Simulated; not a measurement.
# Run report: AlBNH₄F, single-point calculation

- system: AlBNH₄F, SMILES [NH2][AlH][BH]F
- method: PBE0/def2-SVP, RKS, dispersion D4

The geometry was optimised with r2SCAN/def2-SVP.

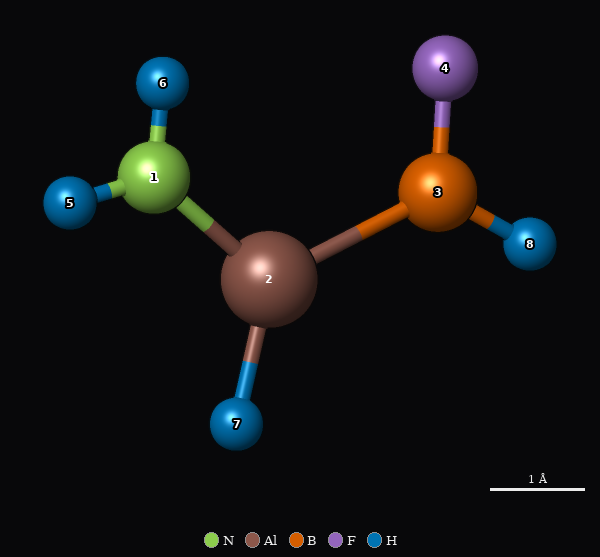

Fig. 1: The structure as given in the input (ball-and-stick view, seen at a tilt; atoms are numbered from 1 in the order of the input). Sticks mark near contacts.

### Input
```yaml
crystal:
  periodic: [false, false, false]
  atoms:
    - {symbol: N, position_ang: [-1.032149, 1.232940, 0.178717]}
    - {symbol: Al, position_ang: [0.371203, 0.240232, 0.642679]}
    - {symbol: B, position_ang: [0.825140, -1.437636, -0.646121]}
    - {symbol: F, position_ang: [0.014040, -1.673817, -1.680090]}
    - {symbol: H, position_ang: [-1.377396, 2.052486, 0.671062]}
    - {symbol: H, position_ang: [-1.616787, 1.058467, -0.634789]}
    - {symbol: H, position_ang: [1.151256, 0.690280, 1.957197]}
    - {symbol: H, position_ang: [1.756893, -2.220053, -0.544456]}
basis:
  gaussian: {orbitals: def2-SVP}
hamiltonian: {xc: {name: PBE0}, dispersion: d4}
```

Hardware: 1 thread of Arm Neoverse V1, 24 GiB of memory available, shared host.

Run as:
```bash
dft run run.yaml --threads 1 --pin off --max-ram 3480MiB --events-out events.jsonl --progress --plain --runs-dir runs
```

### Log
```
Functional definition: PBE0
  name "PBE0"
  parameter a = 0.25
  parameter kappa = 0.804
  parameter beta = 0.06672455060314922
  exchange = (1 - a)*pbe_x(kappa = kappa, mu = beta*pi^2/3) + a*exact_x
  correlation = pbe_c(beta = beta)
932 factors; their error is unknown
mean field evaluation 1: about -11525.5524 eV, gradient 5.7e1 eV
mean field evaluation 2: about -11502.4711 eV, gradient 1.0e2 eV
mean field evaluation 4: about -11532.0352 eV, gradient 5.3e0 eV
mean field evaluation 8: about -11532.1827 eV, gradient 1.7e-1 eV
mean field -11532.18273188 eV, -423.7998986022 hartree, gradient 7.9e-5 eV, S^2 0.000000; 0 other end points of the search recorded, 0 dependent functions left out
reference -11532.18276107 eV, -423.7998996752 hartree; 19, 19 occupied and 61, 61 virtual orbitals, 932 factors
Total energy: -11532.27988427 eV, -423.8034688867 hartree
```

### Results in brief

| quantity | value |
| --- | --- |
| outcome | converged |
| total energy | −423.803469 hartree |
| SCF energy | −423.799900 hartree |
| dispersion energy | −0.003569 hartree |
| basis functions | 80 |
| SCF solution under orbital rotations | stable |
| wall time | 1.6 s |
| peak memory | 0.14 GiB |
